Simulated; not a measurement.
# Ti3Sb2: from a guess to a relaxed structure, part 2 of 2

Aim: relax a trial structure of Ti3Sb2 and see where it ends.

DFT PBE, scalar-relativistic, plane waves, PAW. Earlier steps stand in the parts before.

**4. Spin check on a coarse mesh**

The input, input.yaml:

```yaml
crystal:
  lattice:
    - [5.0120600742, 0.0, 0.0]
    - [0.0, 5.0120600742, 0.0]
    - [0.0, 0.0, 5.0120600742]
  atoms:
    - { symbol: Ti, position: [0.5, 0.0, 0.0], spin: 1.0 }
    - { symbol: Ti, position: [0.0, 0.5, 0.0], spin: 1.0 }
    - { symbol: Ti, position: [0.0, 0.0, 0.5], spin: 1.0 }
    - { symbol: Sb, position: [0.5, 0.5, 0.5] }
    - { symbol: Sb, position: [0.0, 0.0, 0.0] }
basis:
  ecutwfc: 420
kpoints:
  mp_grid: { grid: [4, 4, 4] }
hamiltonian:
  xc: pbe
scf:
  occupations: { method: gaussian, width: 0.1 }
  lower_state_search: "off"
output:
  forces: true
  stress: true
  eigenvalues: true
  populations: true
magnetization:
  spin_polarized: true
```

The run is started by

```
> dft run input.yaml --threads 1 --pin off --max-ram 2048MiB --backend cpu --events-out ev --progress --plain --runs-dir out
```

Log (excerpt; [...] marks lines left out):

```text
[...]
SCF converged after 18 iterations
Magnetization: 4.3570 μB (35.1785 up, 30.8215 down)
Absolute magnetization: 4.5843 μB (∫|ρ↑−ρ↓|, with the PAW one-centre terms)
Spin contamination: 0.0505 ħ² per cell (⟨S²⟩ above its minimum at these occupations)
Per-site moments (μB) at R_I (Å): [(0.9989593339877864, 1.0337373903037501), (0.998959333987786, 1.0337373903037501), (0.9989593339877862, 1.0337373903037501), (-0.08978421729425491, 1.4619254372997328), (-0.0014106745716849576, 1.0337373903037501)]
Free energy (F): -20464.878455 eV
[...]
E sigma→0 (E₀):  -20464.856040 eV
Entropy (-TS):   -0.044830 eV (-8.966 meV/atom)
Fermi energy:    10.264100 eV
[...]
--- Forces (eV/Å), atoms counted from 1 ---
  atom   1  Ti     0.00000000    -0.00000000     0.00000000
  atom   2  Ti     0.00000000     0.00000000     0.00000000
  atom   3  Ti     0.00000000     0.00000000     0.00000000
  atom   4  Sb     0.00000000     0.00000000     0.00000000
  atom   5  Sb     0.00000000     0.00000000     0.00000000
[...]
--- Stress (GPa, compression-positive) ---
        2.171741       0.000000       0.000000
       -0.000000       2.171741      -0.000000
        0.000000       0.000000       2.171741
  P = ⅓ Tr σ = 2.1717 GPa (21.717 kbar)
--- Band table (eV; the first three rows and the last of 20) ---
[...]
--- Löwdin populations: 5 sites ---
  site symbol       q [e]    m [muB]
     0     Ti     11.5391     1.4767
     1     Ti     11.5391     1.4767
     2     Ti     11.5391     1.4767
     3     Sb     15.5942    -0.1822
     4     Sb     15.3263    -0.0700
  spilling = 0.007002 (of n_electrons = 66.000000)
```

Run time: 29 s. Hardware: 1 thread of Arm Neoverse N1, shared host; peak memory 0.46 GiB.

By site:

```csv
atom,moment in the atom's sphere (μB),Löwdin electrons
Ti1,1.00,11.54
Ti2,1.00,11.54
Ti3,1.00,11.54
Sb4,-0.09,15.59
Sb5,0.00,15.33
```

The Löwdin counts miss 0.46 of the 66 electrons, which the atomic orbitals do not span, so they are no charges.

The same cell is solved with trial moments on Ti. The largest site moment that stays is 1.00 μB and the cell's total 4.36 μB. The workflow keeps spin only above 0.25 μB on a site, so spin is kept from here on.

**5. Full relaxation**

The end of the coarse run is made exact in the group found at a tolerance of 0.06 Å and reduced to its primitive cell.

The input, input.yaml:

```yaml
crystal:
  lattice:
    - [5.0120600742, 0.0, 0.0]
    - [0.0, 5.0120600742, 0.0]
    - [0.0, 0.0, 5.0120600742]
  atoms:
    - { symbol: Ti, position: [0.5, 0.0, 0.0], spin: 1.1 }
    - { symbol: Ti, position: [0.0, 0.5, 0.0], spin: 1.1 }
    - { symbol: Ti, position: [0.0, 0.0, 0.5], spin: 1.1 }
    - { symbol: Sb, position: [0.5, 0.5, 0.5] }
    - { symbol: Sb, position: [0.0, 0.0, 0.0] }
basis:
  ecutwfc: 420
kpoints:
  mp_grid: { grid: [8, 8, 8] }
hamiltonian:
  xc: pbe
scf:
  occupations: { method: gaussian, width: 0.1 }
output:
  forces: true
  stress: true
  eigenvalues: true
  populations: true
magnetization:
  spin_polarized: true
relax:
  adjacent_minimum: "off"
  f_tol: 0.01
  max_steps: 80
  cell: { stress_tol: 0.05 }
```

The run is started by

```
> dft run input.yaml --threads 1 --pin off --max-ram 2048MiB --backend cpu --events-out ev --progress --plain --runs-dir out
```

Log (excerpt; [...] marks lines left out):

```text
Warning: RAYON_NUM_THREADS=1 ignored (pool sized by the plan → 1); use --threads N
[...]
[... 4 set-up lines as earlier in the session ...]
[...]
Crystal: 5 atoms, lattice volume = 125.907 Å³
Basis set: ecut = 420 eV, 2517 PW (Γ), exchange–correlation on 72×72×72 points (8 copies of the dense FFT grid, shifted against one another)
Bands: 42, of which v1, the nominal top of the filled ones, is band 33 counted from 1 (32 counted from 0)
[... 1 set-up line as earlier in the session ...]
Space group: Pm-3m (ITA 221), of the structure as read, at distance tolerance 5.0e-5 Å
Magnetic group: BNS 221.92 (UNI 1594), of the structure as read, at distance tolerance 5.0e-5 Å
k-points: 35 of 512
[...]
Starting moments: Σ|m| = 3.3 μB on 3 of 5 sites
[...]
  F+E_penalty+E_count = -20464.92808396 eV   max|allowed force component| = 1.158e-29 eV/Å   (the final SCF, on the basis selected at the relaxed cell)
  cell:  # Å, volume = 130.5424 Å³
    - [5.072832518345083, -1.2679038800549302e-33, 7.703719777548943e-34]
    - [-1.2679038800549302e-33, 5.072832518345083, 0.0]
    - [7.703719777548943e-34, 0.0, 5.072832518345083]
  atoms:
    - { symbol: Ti, position: [0.5, -1.4509785615943545e-36, -7.605129012494588e-37] }
    - { symbol: Ti, position: [-5.6037792723644324e-36, 0.5, -3.602429532234265e-37] }
    - { symbol: Ti, position: [-8.005398960520602e-37, 1.7511810226138788e-36, 0.5] }
    - { symbol: Sb, position: [0.5, 0.5, 0.5] }
    - { symbol: Sb, position: [-8.005398960520584e-37, 9.506411265618197e-37, 3.4022945582212488e-37] }
--- Löwdin populations: 5 sites ---
  site symbol       q [e]    m [muB]
     0     Ti     11.5175     1.5453
     1     Ti     11.5175     1.5453
     2     Ti     11.5175     1.5453
     3     Sb     15.6187    -0.1956
     4     Sb     15.3698    -0.0827
  spilling = 0.006954 (of n_electrons = 66.000000)
```

Run time: 3.2 min. Hardware: 1 thread of Arm Neoverse N1, shared host; peak memory 0.61 GiB.

Step by step:

| step | energy from step 1 (eV/cell) | largest force component (eV/Å) | pressure (GPa) | volume (Å³) |
| --- | --- | --- | --- | --- |
| 1 | 0.0000 | 0.0000 | 2.02 | 125.91 |
| 2 | -0.0275 | 0.0000 | -0.01 | 130.54 |
| 3 | -0.0281 | 0.0000 | -0.01 | 130.54 |

Step 1 is the start. Step 3 repeats the geometry before it on a plane-wave basis chosen anew for that cell, so its energy need not be comparable with the rows above.

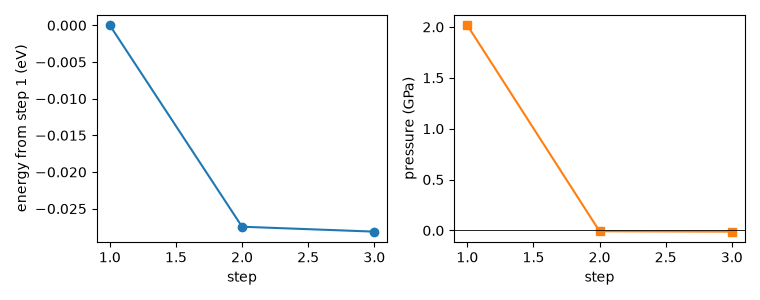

Energy and pressure along the relaxation.

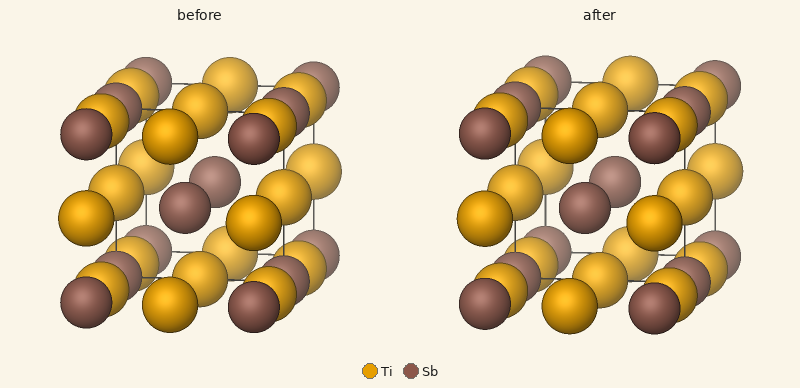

Before and after, at one scale. The change is too small to see at this scale.

|  | before | after | change |
| --- | --- | --- | --- |
| a (Å) | 5.012 | 5.073 | +1.2 % |
| b (Å) | 5.012 | 5.073 | +1.2 % |
| c (Å) | 5.012 | 5.073 | +1.2 % |
| volume (Å³/atom) | 25.18 | 26.11 | +3.7 % |
| shortest distance (Å) | 2.506 | 2.536 | +1.2 % |
| space group (0.01 Å) | Pm-3m | Pm-3m | same |

The run keeps the 48 symmetry operations of the start, so it could not have lowered the symmetry.

By site:

```csv
atom,moment in the atom's sphere (μB),Löwdin electrons
Ti1,1.05,11.52
Ti2,1.05,11.52
Ti3,1.05,11.52
Sb4,-0.10,15.62
Sb5,-0.01,15.37
```

The Löwdin counts miss 0.46 of the 66 electrons, which the atomic orbitals do not span, so they are no charges.

**6. What came out**

This closing draws on all 2 parts. Changes of volume or cell count from the first structure of part 1.

| quantity | value |
| --- | --- |
| symmetry at the end (tolerance 0.05 Å) | space group Pm-3m (No. 221) |
| conventional cell | a = 5.073 Å, b = 5.073 Å, c = 5.073 Å, α = 90.00°, β = 90.00°, γ = 90.00° |
| volume | 26.11 Å³/atom |
| energy over the elements | +0.61 eV/atom |
| gap on the mesh | none (metal) |
| total moment | 4.55 μB/cell |

In words: The space group Pm-3m (No. 221) is kept, and the volume per atom grows by 32.6 % from the first guess. The formation energy is positive, so the separate elements lie lower. No finished test with a distortion of lower symmetry is shown, so the end may be a saddle point. Spin-orbit coupling is left out for Sb. Other magnetic orders were not searched.
